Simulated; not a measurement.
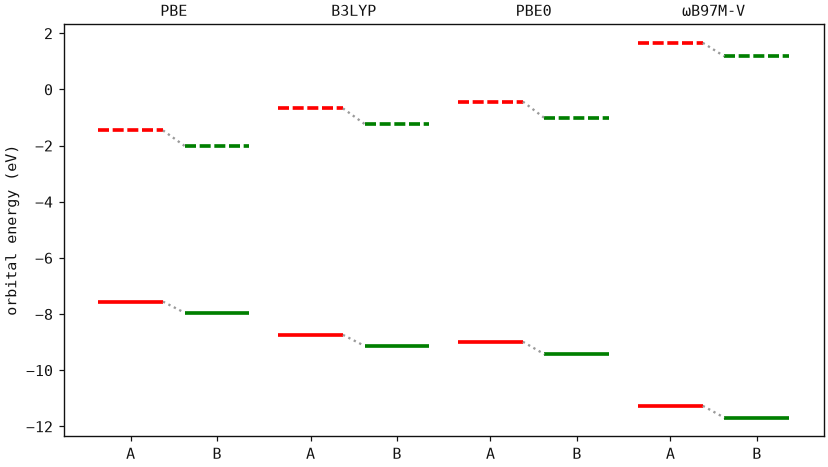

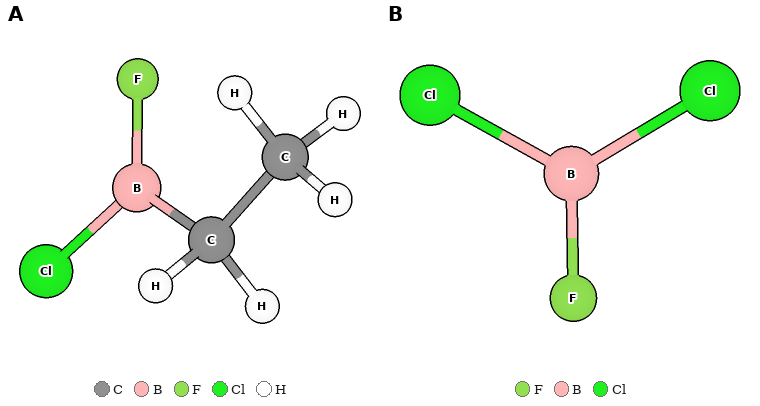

One change: A, C₂H₅BClF (SMILES CCB(F)Cl), becomes B, BCl₂F (SMILES FB(Cl)Cl). C₂H₅ on B is replaced by Cl. HOMO (solid) and LUMO (dashed) computed in def2-TZVPP at PBE0-D4/def2-TZVP geometries, both minima by their frequencies, gas phase. Empty levels above zero depend strongly on the basis.

What does the change do to HOMO and LUMO?

Answer. PBE: the HOMO falls by 0.39 eV, the LUMO falls by 0.55 eV, and the separation goes from 6.10 to 5.94 eV. B3LYP: the HOMO falls by 0.39 eV, the LUMO falls by 0.55 eV, and the separation goes from 8.07 to 7.90 eV. PBE0: the HOMO falls by 0.44 eV, the LUMO falls by 0.58 eV, and the separation goes from 8.55 to 8.41 eV. ωB97M-V: the HOMO falls by 0.42 eV, the LUMO falls by 0.48 eV, and the separation goes from 12.93 to 12.87 eV.

Do the functionals agree on the effect?

Answer. They agree on the direction for both levels; the HOMO shift lies between −0.44 and −0.39 eV and the LUMO shift between −0.58 and −0.48 eV, while the separations themselves differ by up to 6.9 eV between functionals.

Known limits of this run: one conformer of each flexible molecule.
